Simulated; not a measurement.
# ZrN/CaO/ZrN: predicting the conductance of a thicker barrier

Set-up. Plane waves with PAW datasets, PBE. Interfaces are relaxed in a short slab (with D3(BJ) where the barrier is layered), set between ideal electrode layers that go on as semi-infinite leads, and the zero-bias conductance G at 300 K comes from T(E) on a typed mesh. The error is the largest of the program's estimates from energy step, mesh, the leads' potential steps and neutrality; its separate bound for narrow resonances between the energies solved isn't counted and can be far larger. The lower electrode is ZrN (rock salt 001), the upper ZrN (rock salt 001) and the barrier CaO (rock salt 001), on a net of side 3.334 Å; d is the distance between the electrodes' last planes.

The runs shown:

| planes in the barrier | d (Å) | G (S/m²) | error (%) | lead step (meV) |
| --- | --- | --- | --- | --- |
| 2 | 7.28 | 3.05e13 | 4 | 5 |
| 3 | 9.72 | 7.47e12 | 7 | 6 |
| 4 | 12.15 | 1.98e12 | 12 | 5 |
| 6 | 17.02 | 1.90e11 | 23 | 4 |
| 7 | 19.46 | 6.37e10 | 30 | 4 |

Q: A further run has 8 planes, d = 21.90 Å. Fit G ∝ exp(−βd) to the rows shown and predict its conductance.

**Worked fit.** Take y = ln G: 31.05, 29.64, 28.32, 25.97 and 24.88. The means are d = 13.13 Å and y = 27.97; Σ(Δd Δy) = −51.42 and Σ(Δd)² = 102.01, so the slope is −0.504 Å⁻¹ (β = 0.504 Å⁻¹). At d = 21.90 Å, y = 27.97 − 0.504 × 8.77 = 23.55, or G = 1.69e10 S/m².

**The withheld run.** The run gave 2.20e10 S/m², with an error estimate of 38 % and a lead step of 4 meV. The prediction is 0.766 times that, too low by 23 %. That lies within the runs' own error estimates, carried through the fit.

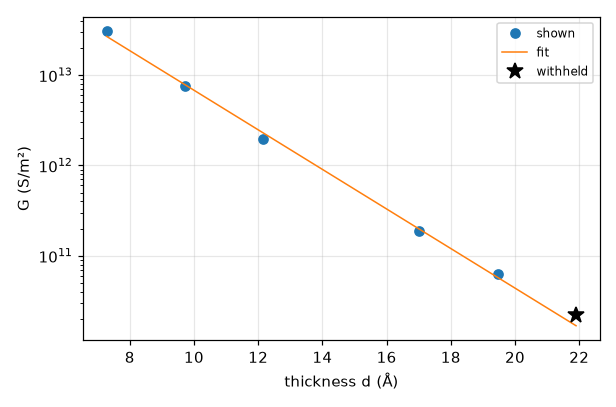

Fit and withheld run.

**Limits.** The interfaces are ideal, one cell wide, strained to a common net and relaxed from one registry with their symmetry kept. PBE's gaps are too small, so true decay constants are likely larger where the Fermi level lies deep in a gap. No spin-orbit coupling, phonons, disorder or image charges enter. The rows shown are chosen by tests on error estimates (under 100 to 120 %), lead steps (under 150 meV, though the program warns over 25), intact interfaces and, for fits, a steady trend in the rows shown; the data set holds 414 series of this kind, and not all pass.

Wall times in the study that this comes from, which may hold more runs than are used here (PBE, cutoff 420 eV), all on 8 threads of Arm Neoverse V2, shared host:

| run | formula | atoms | k-mesh | wall time |
| --- | --- | --- | --- | --- |
| cell relaxation | ZrN | 4 | 10×10×7 | 2.3 s |
| relaxation of atoms | CaZr2N2O | 24 | 8×8×1 | 70 s |
| SCF and transmission | CaZr12N12O | 52 | 8×8×1 | 3.5 min |
| SCF and transmission | CaZr8N8O | 54 | 8×8×1 | 4.9 min |
| SCF and transmission | CaZr6N6O | 56 | 8×8×1 | 4.2 min |
| SCF and transmission | CaZr4N4O | 60 | 8×8×1 | 6.8 min |
| SCF and transmission | Ca7Zr24N24O7 | 62 | 8×8×1 | 7.3 min |
| SCF and transmission | CaZr3N3O | 64 | 8×8×1 | 8.6 min |
